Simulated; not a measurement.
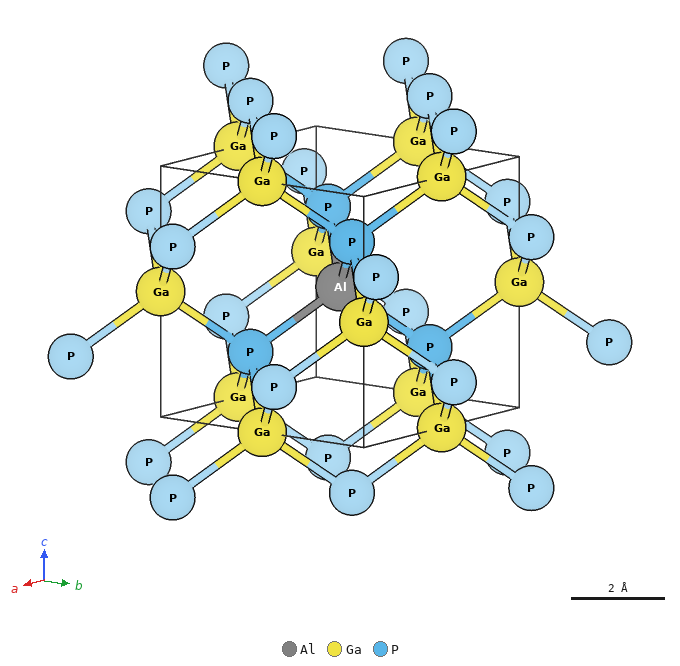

Fig. 1: The input geometry (ball-and-stick view of the cell of the calculation, seen at an oblique angle; neighbours outside the cell are drawn fainter). An atom can appear more than once, as a periodic image. Near neighbours in the periodic cell (some may lie outside the picture): Al has 4 P at 2.38 Å; Ga has 4 P at 2.39 Å; P has 1 Al at 2.38 Å and 3 Ga at 2.39 Å.

# Single-point calculation, with input and output: AlGa3P4

The run: single-point calculation of AlGa3P4 (P-43m, 8 atoms in the cell). Method and program: DFT LDA, scalar-relativistic, plane waves, PAW.

The structure was made by a generator, so it may or may not be a known phase. The run did not end well.

## The input
```yaml
crystal:
  lattice:
    - [5.5071725309, 0.0, 0.0]
    - [0.0, 5.5071725309, 0.0]
    - [0.0, 0.0, 5.5071725309]
  atoms:
    - { symbol: Al, position: [0.5, 0.5, 0.5] }
    - { symbol: Ga, position: [0.0, 0.0, 0.5] }
    - { symbol: Ga, position: [0.0, 0.5, 0.0] }
    - { symbol: Ga, position: [0.5, 0.0, 0.0] }
    - { symbol: P, position: [0.7494952027, 0.7494952027, 0.7494952027] }
    - { symbol: P, position: [0.7494952027, 0.2505047973, 0.2505047973] }
    - { symbol: P, position: [0.2505047973, 0.7494952027, 0.2505047973] }
    - { symbol: P, position: [0.2505047973, 0.2505047973, 0.7494952027] }
basis:
  ecutwfc: 420
kpoints:
  mp_grid: { grid: [6, 6, 6] }
  band_path:
    path:
      - [[0.0, 0.0, 0.0], [0.0, 0.5, 0.0], [0.5, 0.5, 0.0], [0.0, 0.0, 0.0], [0.5, 0.5, 0.5], [0.0, 0.5, 0.0]]
      - [[0.5, 0.5, 0.5], [0.5, 0.5, 0.0]]
    npoints: 14
hamiltonian:
  xc: lda
scf:
  occupations: { method: gaussian, width: 0.02 }
  n_extra_bands: 20
output:
  forces: true
  stress: true
  eigenvalues: true
  populations: true
  dos: { projected: true, de: 0.02, nscf_kmesh: { grid: [9, 9, 9] } }
  bader: true
  write_density: true
  write_potential: true
  elf: true
  volumetric_format: npy
```

Machine: 1 thread of Arm Neoverse V2, 24 GiB of memory available, shared host.

Run as:
```bash
dft run input.yaml --threads 1 --pin off --max-ram 2560MiB --backend cpu --events-out ev --progress --plain --runs-dir out
```

## Log
```
scf.n_extra_bands = 20 over 31 filled bands (N_el = 62.0): the run solves 51 bands
Engine: dft, aarch64-unknown-linux-gnu
Pseudopotentials: kind: paw
Pseudopotential: Al, paw, valence charge 3, recommended cutoff 420 eV (normal), Al.paw
Pseudopotential: Ga, paw, valence charge 13, recommended cutoff 420 eV (normal), Ga.paw
Pseudopotential: P, paw, valence charge 5, recommended cutoff 420 eV (normal), P.paw
Functional definition: SPW92
  exchange = slater_x
  correlation = pw_c
Crystal: 8 atoms, lattice volume = 167.027 Å³
Basis set: ecut = 420 eV, 3239 PW (Γ)
Bands: 51, of which v1, the nominal top of the filled ones, is band 31 counted from 1 (30 counted from 0)
Symmetry: 24 space group operations
Space group: P-43m (ITA 215), of the structure as read, at distance tolerance 5.5e-5 Å
k-points: 20 of 216 (time reversal used)
Non-local potential: Al, projectors of the file, l = 0: 2, l = 1: 2, l = 2: 1
Non-local potential: Ga, projectors of the file, l = 0: 2, l = 1: 2, l = 2: 3, l = 3: 1
Non-local potential: P, projectors of the file, l = 0: 2, l = 1: 2, l = 2: 2
PAW form: soft (Blöchl's): semilocal exchange-correlation on the pseudo side does not see the compensation charge
PAW frozen core: Al, regenerated for the run's functional, and the local potential with it (the file was generated under x = pbe(κ = 0.804, μ = 0.2195149727645171), c = pbe(β = 0.06672455060314922))
PAW frozen core: Ga, regenerated for the run's functional, and the local potential with it (the file was generated under x = pbe(κ = 0.804, μ = 0.2195149727645171), c = pbe(β = 0.06672455060314922))
PAW frozen core: P, regenerated for the run's functional, and the local potential with it (the file was generated under x = pbe(κ = 0.804, μ = 0.2195149727645171), c = pbe(β = 0.06672455060314922))
PAW one-centre angular grid: Al, 110 points (default); XC on 64 Gauss nodes
PAW one-centre angular grid: Ga, 590 points (default); XC on 64 Gauss nodes
PAW one-centre angular grid: P, 110 points (default); XC on 64 Gauss nodes
Initial density: superposition of atomic densities (neutral atoms: chi_scale 0, normalization atom), corrected by the library's trained network
Initial wavefunctions: pseudopotential atomic-orbital guess
Functional: x = slater, c = lda
SCF iter   1: F=—  HF=-14541.204803 eV  |F-HF|=—  |Δ(HF+E_count)|=         —  Δρ=6.10e-3  dr2=6.64e-2  ethr=1.77e-3  ⟨swp⟩=8.2  Hψ=5402  notcnv=0  defer=84
preconditioner: auto → Resta (q_TF=auto, 2.313 Å⁻¹)  ε∞=3.1  [insulator: Δε(μ)=1.418 eV  Ē_g=15.432 eV  σ=0.020 eV  W_gap=1.00  n_scr=32 (ndim 8)  ℏωp=22.6 eV  f_vac=0.004  D(μ)=0.00/eV (n_scr^D=0)  ε∞_Penn≈3.1]
SCF iter   2: F=—  HF=-14541.182680 eV  |F-HF|=—  |Δ(HF+E_count)|=   2.21e-2  Δρ=3.16e-3  dr2=1.18e-2  ethr=1.07e-4  ⟨swp⟩=2.0  Hψ=1459  notcnv=0  defer=286
SCF iter   3: F=—  HF=-14541.180379 eV  |F-HF|=—  |Δ(HF+E_count)|=   2.30e-3  Δρ=8.09e-4  dr2=1.04e-3  ethr=1.90e-5  ⟨swp⟩=2.0  Hψ=1467  notcnv=0  defer=286
SCF iter   4: F=—  HF=-14541.179763 eV  |F-HF|=—  |Δ(HF+E_count)|=   6.16e-4  Δρ=3.10e-4  dr2=1.59e-4  ethr=1.67e-6  ⟨swp⟩=2.0  Hψ=1434  notcnv=0  defer=286
SCF iter   5: F=—  HF=-14541.179754 eV  |F-HF|=—  |Δ(HF+E_count)|=   8.69e-6  Δρ=7.81e-5  dr2=1.37e-5  ethr=2.57e-7  ⟨swp⟩=2.6  Hψ=1350  notcnv=0  defer=286
SCF iter   6: F=—  HF=-14541.179759 eV  |F-HF|=—  |Δ(HF+E_count)|=   5.17e-6  Δρ=1.81e-5  dr2=6.08e-7  ethr=2.22e-8  ⟨swp⟩=2.8  Hψ=1389  notcnv=0  defer=286
SCF iter   7: F=-14541.179759 eV  HF=-14541.179759 eV  |F-HF|=5.45e-9  |Δ(HF+E_count)|=   5.12e-8  Δρ=3.38e-6  dr2=2.86e-8  ethr=1.61e-10  ⟨swp⟩=19.8  Hψ=8574  notcnv=0
SCF 1 converged in 7 iterations: F = -14541.179759 eV  dr2 = 2.86e-8
  greatest PAW one-centre occupation: 0.994 electrons in one spin orbital (limit 2), on the Ga atom at site 2 (counted from 0), in its partial waves of l = 2
```

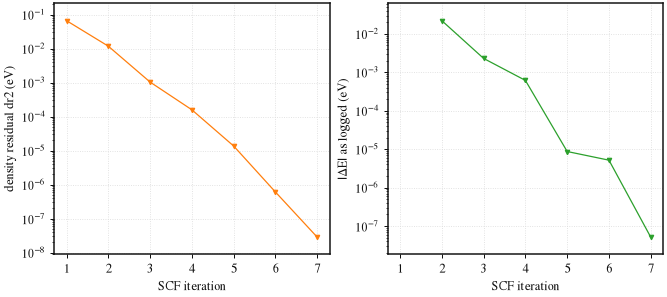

Fig. 2: Convergence of the self-consistent field: density residual dr2 and size of the energy change against the SCF iteration. The run ended after 7 iterations.

```
NSCF: frozen V_eff on 86 k-points
NSCF: frozen V_eff on 35 k-points
```

## What the run reported

```csv
quantity,value
outcome,stopped at the time limit
space group (tolerance 0.01 Å),P-43m (215)
wall time,80 s
peak memory,0.62 GiB
```

## What went wrong

The run was cut off by its time limit, so the output is incomplete.
